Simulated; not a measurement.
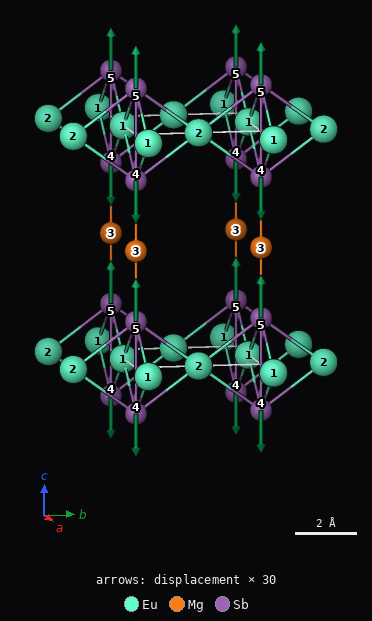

A relaxation of crystalline Eu2MgSb2 (a generated structure, set up in P4/mmm) (coarse preliminary run). The starting structure is drawn; green arrows show the displacements (the part carried along by the change of the cell is left out), magnified 30 times.

Style: ball-and-stick. Shown: the cell of the calculation, slightly off an axis.

Level of theory: DFT PBE, scalar-relativistic, plane waves, PAW.

The input:
```yaml
crystal:
  lattice:
    - [4.18885792, 0.0, 0.0]
    - [0.0, 4.18885792, 0.0]
    - [0.0, 0.0, 7.73267547]
  atoms:
    - { symbol: Eu, position: [0.5, 0.0, 0.0], spin: 7.0 }
    - { symbol: Eu, position: [0.0, 0.5, 0.0], spin: 7.0 }
    - { symbol: Mg, position: [0.0, 0.0, 0.5] }
    - { symbol: Sb, position: [0.0, 0.0, 0.80280073] }
    - { symbol: Sb, position: [0.0, 0.0, 0.19719927] }
basis:
  ecutwfc: 420
kpoints:
  mp_grid: { grid: [4, 4, 2] }
hamiltonian:
  xc: pbe
scf:
  occupations: { method: gaussian, width: 0.1 }
  lower_state_search: "off"
output:
  forces: true
  stress: true
  eigenvalues: true
  populations: true
magnetization:
  spin_polarized: true
relax:
  adjacent_minimum: "off"
  f_tol: 0.04
  max_steps: 70
  cell: { stress_tol: 0.4 }
```

Run as
```bash
dft run input.yaml --threads 1 --pin off --max-ram 2048MiB --backend cpu --events-out ev --progress --plain --runs-dir out
```

Q: What happened in the run?

A: The largest moves relative to the cell, 0.049 Å, are those of Sb4 and Sb5. Sb4 goes along −c. Eu and Mg stay in place. Cell: a = b 4.189 → 5.460 Å (+30.3 %), c 7.733 → 9.028 Å (+16.8 %). Volume +98.3 %. Some distances before and after: Eu1–Eu2 2.962 → 3.860 Å, Eu1–Sb4 2.591 → 3.286 Å, Sb4–Sb5 3.050 → 3.658 Å, Mg3–Sb4 2.341 → 2.685 Å. Bond angles that change, for instance: Sb4–Eu1–Sb5 72.1° → 67.7°, Sb4–Eu1–Sb4 107.9° → 112.3°, Eu1–Sb4–Eu1 107.9° → 112.3°. The space group stays P4/mmm (No. 123). The energy falls by 2190 meV per atom in 9 accepted moves (11 points after the start). Largest force component: 7.7 eV/Å at the start, 0.005 eV/Å at the end. The pressure goes from 45.75 to 0.06 GPa. The SCF was repeated twice at an unchanged geometry on a basis and grid sized afresh for the cell, which shifted the energy by 87.0 meV per atom at most. The run took 4.5 min on 1 thread of Arm Neoverse V1 (shared host), peak memory 0.71 GiB.

Limits of the set-up: the k-point mesh may be coarse for a cell with partly filled bands; 4f states are treated without a Hubbard U.
